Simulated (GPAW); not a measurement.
# Al₂Au: crystal density minus free atoms

Al₂Au in the cubic space group Fm3̄m; a = 6.067 Å. Plotted is the PBE density from GPAW (a 450 eV cutoff and 7 × 7 × 7 k-points) minus the superposed densities of free spherical atoms, in a plane that holds the shortest Au–Al distance. The cell and the atoms were relaxed with PBE first. Red marks more electrons than in the free atoms, blue fewer; grey discs hide the 0.65 Å about each nucleus in or near the plane. Values under −0.16 e/Å³, found near nuclei, share the last colour.

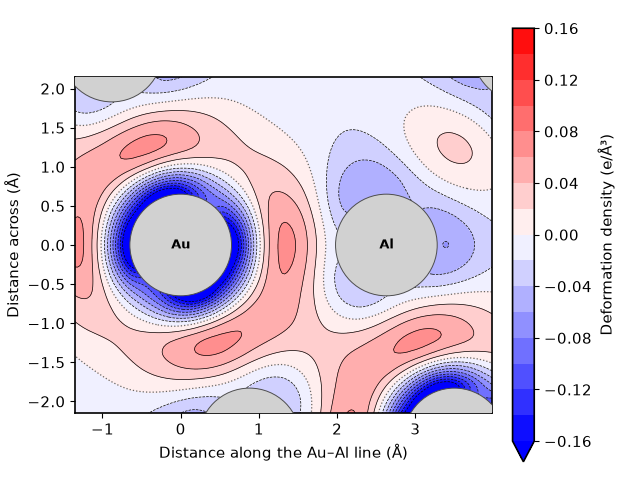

**Does electron density gather or thin out halfway between Au and Al?** It gathers: the map stands at 0.072 e/Å³ there.

**What would the map show for atoms that didn't interact?** Zero everywhere, since the free atoms' density is taken off.

In the whole cell, more than half an ångström from the nuclei, the deformation density runs from −0.279 to 0.073 e/Å³. The structure is taken as given: this run doesn't tell whether it is the form that the compound takes at room conditions.

Unless a measurement is named, the values are calculated.

Measured cost: 27 s on 1 thread of Intel Xeon at 2.80GHz (Skylake/Cascade Lake), shared host (GPAW, SCF and density, PBE, Al2Au, 3 atoms, k-mesh 7×7×7, cutoff 450 eV).
